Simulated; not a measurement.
C$_{3}$H$_{9}$B and related structures: several calculations on one system

**1. Relaxation**

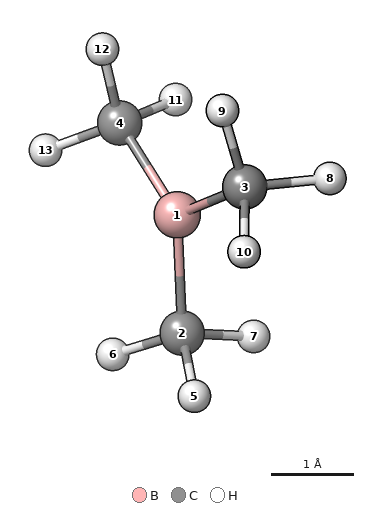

C$_{3}$H$_{9}$B, before the relaxation. Style: ball-and-stick. Shown from a free direction.



Computed with an electronic-structure code, RKS PBE0-D4/def2-TZVP.

Input
```yaml
crystal:
  periodic: [false, false, false]
  atoms:
    - {symbol: B, position_ang: [-0.101911, -0.604096, -0.248623]}
    - {symbol: C, position_ang: [1.049712, -1.212890, 0.633598]}
    - {symbol: C, position_ang: [0.214824, -0.149424, -1.718602]}
    - {symbol: C, position_ang: [-1.582830, -0.665353, 0.271966]}
    - {symbol: H, position_ang: [2.040945, -0.810983, 0.409294]}
    - {symbol: H, position_ang: [0.867049, -1.147939, 1.709143]}
    - {symbol: H, position_ang: [1.097843, -2.286614, 0.398724]}
    - {symbol: H, position_ang: [0.285239, -1.061780, -2.329624]}
    - {symbol: H, position_ang: [-0.556143, 0.473253, -2.178357]}
    - {symbol: H, position_ang: [1.182927, 0.348424, -1.816126]}
    - {symbol: H, position_ang: [-1.932728, -1.698353, 0.126416]}
    - {symbol: H, position_ang: [-2.281755, -0.022024, -0.267592]}
    - {symbol: H, position_ang: [-1.670794, -0.470560, 1.343836]}
basis:
  gaussian: {orbitals: def2-TZVP}
hamiltonian: {xc: pbe0, dispersion: d4}
relax: {f_tol: 0.005, max_steps: 200}
```

Run as
```bash
dft run in.yaml --threads 4 --pin off --events-out ev --progress --plain --max-ram 46080MiB --backend cuda --devices 0, --max-vram 37GiB
```

**Predict the outcome.**

The energy falls by 2.71 kJ/mol in 33 accepted moves (40 points after the start). The largest force component goes from 0.29 to 0.0028 eV/Å. The line search rejected the trial steps at points 1, 9, 27, 32, 34, 35, 38 of the run, counted from 0. The forces were under the threshold at step 4 (counted from 0), but the run went on from there. The largest move after the best rigid fit is that of H8, 0.74 Å. By element the largest moves are H 0.74 Å, B 0.12 Å, C 0.08 Å. Near-neighbour distances that change, for instance: C2–H5 1.093 → 1.097 Å, B1–C2 1.573 → 1.569 Å. Bond angles that change, for instance: B1–C3–H9 114.6° → 109.1°, B1–C2–H5 114.0° → 109.7°, B1–C3–H8 107.0° → 110.2°. Among other motions, torsion angles change about B1–C3 by about 40°, B1–C2 by about 30°. The run took about 30 s of wall time on a shared GPU.

The structure at the end:

```xyz
13

B    -0.1069   -0.7159   -0.2817
C     1.0435   -1.2108    0.6633
C     0.2278   -0.2248   -1.7336
C    -1.5917   -0.7123    0.2247
H     1.7949   -0.4190    0.7763
H     0.7288   -1.5312    1.6587
H     1.5828   -2.0392    0.1868
H    -0.3804   -0.7679   -2.4672
H    -0.0807    0.8237   -1.8387
H     1.2771   -0.3022   -2.0257
H    -1.8853   -1.7384    0.4825
H    -2.3267   -0.3143   -0.4780
H    -1.6708   -0.1560    1.1666
```

The end point in the same view:

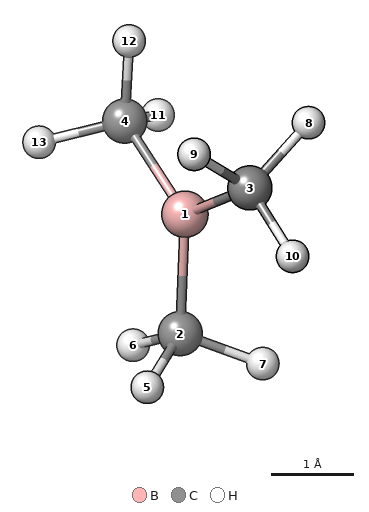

**2. Relaxation**

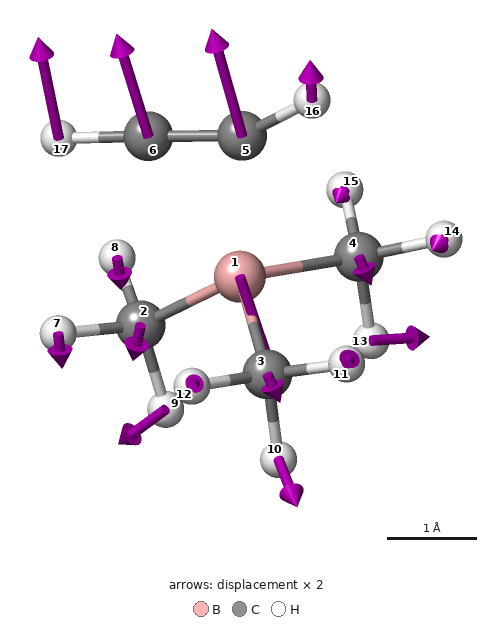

A relaxation of C5H11B (started from a transition state, displaced along its imaginary mode). The starting structure is drawn; purple arrows show the displacements, magnified 2 times. The two geometries are superimposed by the best rigid fit.

A ball-and-stick model, seen at a tilt.

All numbers below come from RKS PBE0-D4/def2-TZVP. Settings: force threshold 0.005 eV/Å; at most 200 steps.

Describe the change and its energy.

Answer. Over 15 geometry steps the energy falls by 24.6 kcal/mol. Largest force component: 4.6 eV/Å at the start, 0.0029 eV/Å at the end. The atom that moves furthest after the best rigid fit is C5 (0.70 Å). By element the largest moves are C 0.70 Å, B 0.68 Å, H 0.66 Å. Near-neighbour distances that change, for instance: B1–C5 1.883 → 3.218 Å, B1–C6 1.961 → 3.269 Å, B1–C3 1.664 → 1.571 Å, C6–H17 1.133 → 1.065 Å. Among the angles between lasting bonds that change: C6–C5–H16 155.2° → 179.8°, C2–B1–C3 108.4° → 119.3°, C3–B1–C4 110.6° → 120.8°.

**3. Reaction**

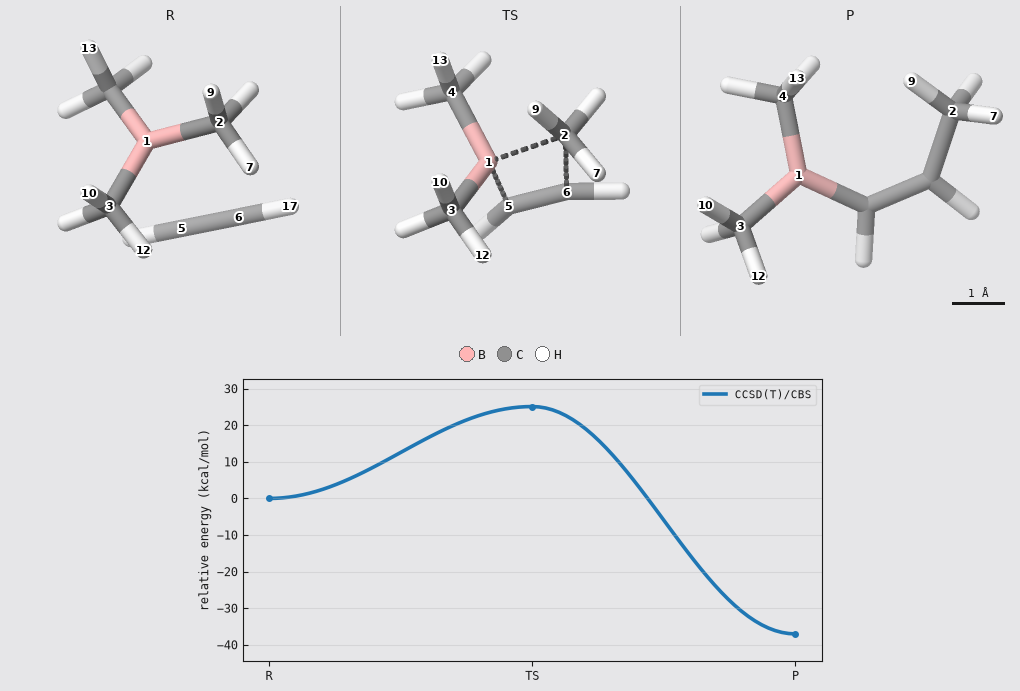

A reaction step of C₅H₁₁B, with its energy diagram. A stick model, seen at a tilt. Dashed sticks mark bonds that form or break.

Stationary points at PBE0-D4/def2-TZVP, single-point energies with CCSD(T)/CBS (def2-TZVPP where no basis is named). The energies are electronic, without zero-point or thermal terms, and both ends are the relaxed geometries reached downhill from the saddle, with any fragments still in contact. CCSD(T)/CBS stands for a frozen-core estimate: MP2 correlation extrapolated from def2-TZVPP and def2-QZVPP, CCSD(T) minus MP2 from the smaller set.

Describe the step and its energetics.

Answer. Counted by bonded pieces, R holds C₂H₂ + C₃H₉B and P holds C₅H₁₁B. From R over the saddle to P, bonds form: B–C (3.22 → 1.65 → 1.55 Å), C–C (3.43 → 2.04 → 1.49 Å). A bond breaks: B–C (1.57 → 1.78 → 3.26 Å). The saddle has one imaginary mode, 451i cm⁻¹. The end R keeps a soft imaginary mode of 61i cm⁻¹, so it isn't quite a minimum. With CCSD(T)/CBS the barrier is 25.1 kcal/mol from R and 62.1 kcal/mol from P, and P lies 37.0 kcal/mol below R.

Hardware for the timed run behind this: one NVIDIA H100 GPU, with 4 threads of AMD EPYC 7R13. The host and GPU were shared, and the program was a development build.
